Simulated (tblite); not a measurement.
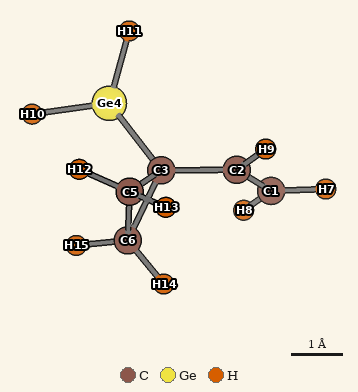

C5H9Ge (charge −1), before the relaxation. The picture is a ball-and-stick view, seen at a tilt.

Theory: GFN2-xTB geometry optimisation, gas phase (tblite 0.8.0).

```xyz
15

C     2.1978   -0.4931   -0.5220
C     1.1069   -0.7675    0.2052
C    -0.1115    0.0790    0.1494
Ge   -0.1081    1.8472    0.9913
C    -1.4466   -0.6636    0.1805
C    -0.9522   -0.0378   -1.1272
H     3.0772   -1.1069   -0.4487
H     2.1993    0.3608   -1.1972
H     1.1436   -1.6169    0.9016
H    -1.4831    2.5309    0.7989
H     0.1592    1.6652    2.5145
H    -2.3018   -0.1186    0.6309
H    -1.3871   -1.7700    0.1927
H    -0.5866   -0.7832   -1.8705
H    -1.5114    0.8824   -1.4214
```

Q: What does the optimiser find from here?

A: The energy falls by 31.9 kcal/mol in 82 geometry steps. H9 moves most after the best rigid fit: 0.62 Å. Largest moves by element: H 0.62 Å, Ge 0.23 Å, C 0.18 Å. Some distances before and after: Ge4–H10 1.548 → 1.684 Å, C3–Ge4 1.958 → 2.085 Å, Ge4–H11 1.557 → 1.672 Å, C3–C5 1.528 → 1.490 Å. Bond angles that change, for instance: H10–Ge4–H11 109.0° → 87.9°, C3–Ge4–H10 110.1° → 91.2°, C3–Ge4–H11 108.4° → 91.5°. Among other motions, torsion angles change about C2–C3 by about 20°. Cost: 0.36 s on 1 thread of Arm Neoverse V2, on a shared host.

Final geometry:

```xyz
15

C     2.1368   -0.6157   -0.5858
C     1.1229   -0.6078    0.2777
C    -0.1170    0.1282    0.1177
Ge    0.0290    2.0282    0.9643
C    -1.4201   -0.5945    0.1151
C    -0.8964    0.0207   -1.1508
H     3.0803   -1.1004   -0.3744
H     2.0650   -0.1145   -1.5395
H     1.2476   -1.1038    1.2378
H    -1.6460    2.1318    1.1045
H     0.0567    1.3857    2.5077
H    -2.2673   -0.1221    0.5945
H    -1.4379   -1.6815    0.1761
H    -0.5586   -0.6500   -1.9382
H    -1.3993    0.9035   -1.5285
```

The end point in the same view:

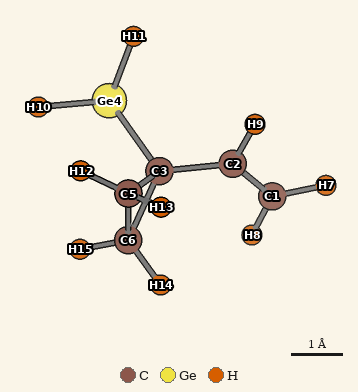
